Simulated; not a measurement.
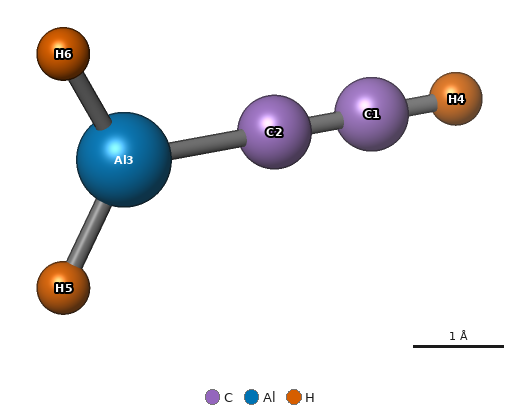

**Figure 1.** The structure (ball-and-stick view, seen at a tilt; atoms are numbered from 1 in the order of the input). Sticks mark near contacts. Bond lengths as drawn: Al–C 1.91 Å, Al–H 1.59 Å, C–C 1.23 Å and C–H 1.07 Å.

## C2H3Al: frequency calculation

C2H3Al, computed with MP2/6-31G*, RHF.

The geometry was optimised with MP2/6-31G*. Figures and captions count atoms from 1; the log counts them from 0 in places.

**Input file**
```yaml
crystal:
  periodic: [false, false, false]
  atoms:
    - {symbol: C, position_ang: [-0.801828, -1.656058, -0.301420]}
    - {symbol: C, position_ang: [-0.265059, -0.562586, -0.106034]}
    - {symbol: Al, position_ang: [0.568170, 1.130970, 0.196184]}
    - {symbol: H, position_ang: [-1.267362, -2.603750, -0.470901]}
    - {symbol: H, position_ang: [1.364776, 1.820233, -0.989171]}
    - {symbol: H, position_ang: [0.443504, 1.807191, 1.625140]}
basis:
  gaussian:
    orbitals: "6-31G*"
correlation:
  method: mp2
phonons:
  temperatures: {t_min: 298.15, t_max: 298.15, t_step: 1}
```

Run on 1 thread of Intel Xeon (Sapphire Rapids), 64 GiB of memory available, shared host.

Command:
```bash
dft run run.yaml --threads 1 --pin off --max-ram 3480MiB --events-out events.jsonl --progress --plain --runs-dir runs
```

**What the program printed**
```
Functional definition: HF
  name "HF"
  exchange = exact_x
  correlation = 0
these checks for a lower state are left out or cut short: cluster_reference
597 factors; integrals over basis functions are off by at most 5.3e-4 eV
mean field evaluation 1: about -8687.4265 eV, gradient 2.2e1 eV
mean field evaluation 2: about -8687.4334 eV, gradient 2.2e1 eV
mean field evaluation 4: about -8688.9945 eV, gradient 3.2e0 eV
mean field evaluation 8: about -8689.0264 eV, gradient 6.2e-2 eV
mean field -8689.02646147 eV, -319.3158328253 hartree, gradient 8.2e-7 eV, S^2 0.000000; 0 other end points of the search recorded, 0 dependent functions left out
7 core orbitals not correlated: weight in the atoms' cores, before any rotation towards them, 1.000 or more for the frozen orbitals, at most 0.000 for the correlated occupied ones
reference -8689.02646147 eV, -319.3158328253 hartree; 7, 7 occupied and 41, 41 virtual orbitals, 597 factors
second order -8.11608541 eV of doubles, -0.00000000 eV of singles
the calculation of the forces begins
these checks for a lower state are left out or cut short: starts, cluster_reference, orbital_swaps, neighbouring_geometries, increment
597 factors; integrals over basis functions are off by at most 5.3e-4 eV
mean field evaluation 16: about -8689.0210 eV, gradient 7.0e-5 eV
mean field -8689.02991038 eV, -319.3159595705 hartree, gradient 1.3e-6 eV, S^2 0.000000; 0 other end points of the search recorded, 0 dependent functions left out
[... from here on the field's lines of each further geometry are left out, up to the last ...]
7 core orbitals not correlated: weight in the atoms' cores, before any rotation towards them, 1.000 or more for the frozen orbitals, at most 0.000 for the correlated occupied ones
reference -8689.02617087 eV, -319.3158221459 hartree; 7, 7 occupied and 41, 41 virtual orbitals, 597 factors
second order -8.11633845 eV of doubles, -0.00000000 eV of singles
the calculation of the forces begins
these checks for a lower state are left out or cut short: starts, cluster_reference, orbital_swaps, neighbouring_geometries, increment
597 factors; integrals over basis functions are off by at most 5.3e-4 eV
mean field -8689.02667605 eV, -319.3158407110 hartree, gradient 9.3e-7 eV, S^2 0.000000; 0 other end points of the search recorded, 0 dependent functions left out
7 core orbitals not correlated: weight in the atoms' cores, before any rotation towards them, 1.000 or more for the frozen orbitals, at most 0.000 for the correlated occupied ones
reference -8689.02667605 eV, -319.3158407110 hartree; 7, 7 occupied and 41, 41 virtual orbitals, 597 factors
second order -8.11583396 eV of doubles, -0.00000000 eV of singles
the calculation of the forces begins
Total energy: -8697.14254688 eV, -319.6140934629 hartree
Atom 0 at    -0.801828    -1.656058    -0.301420 Å, force     0.000068     0.000530    -0.000205 eV/Å
Atom 1 at    -0.265059    -0.562586    -0.106034 Å, force     0.000086    -0.000915    -0.000197 eV/Å
Atom 2 at     0.568170     1.130970     0.196184 Å, force     0.000072     0.000519     0.000154 eV/Å
Atom 3 at    -1.267362    -2.603750    -0.470901 Å, force     0.000091     0.000423     0.000343 eV/Å
Atom 4 at     1.364776     1.820233    -0.989171 Å, force    -0.000183    -0.000240     0.000084 eV/Å
Atom 5 at     0.443504     1.807191     1.625140 Å, force    -0.000134    -0.000317    -0.000178 eV/Å
Dipole moment:    -0.061415    -0.125177    -0.022417 e Å
Vibrations: 151.08 152.29 549.70 591.34 591.56 592.68 643.16 817.06 1999.64 2007.92 2026.73 3489.00 cm⁻¹, zero-point energy 0.843847 eV
Checks for a lower state left out: cluster_reference
```

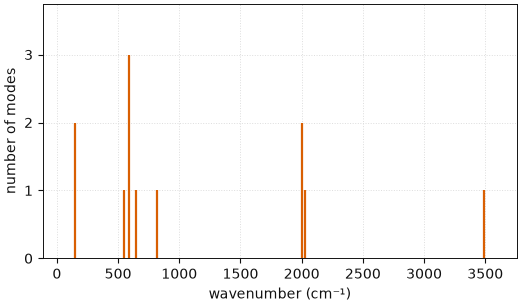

**Figure 2.** Harmonic vibrational wavenumbers from the force constants; neighbouring modes closer than 15 cm⁻¹ are counted in one stick. 12 modes from 151 to 3489 cm⁻¹, none imaginary.

**Results in brief**

| quantity | value |
| --- | --- |
| outcome | converged |
| total energy | −319.614093 hartree |
| SCF energy | −319.315833 hartree |
| MP2 energy | −319.614093 hartree |
| correlation energy | −0.298261 hartree |
| basis functions | 55 |
| largest force | 0.001 eV/Å |
| SCF solution under orbital rotations | stable |
| zero-point energy | 0.031011 hartree |
| wavenumbers, lowest and highest | 151 and 3489 cm⁻¹ |
| wall time | 28 s |
| peak memory | 0.12 GiB |
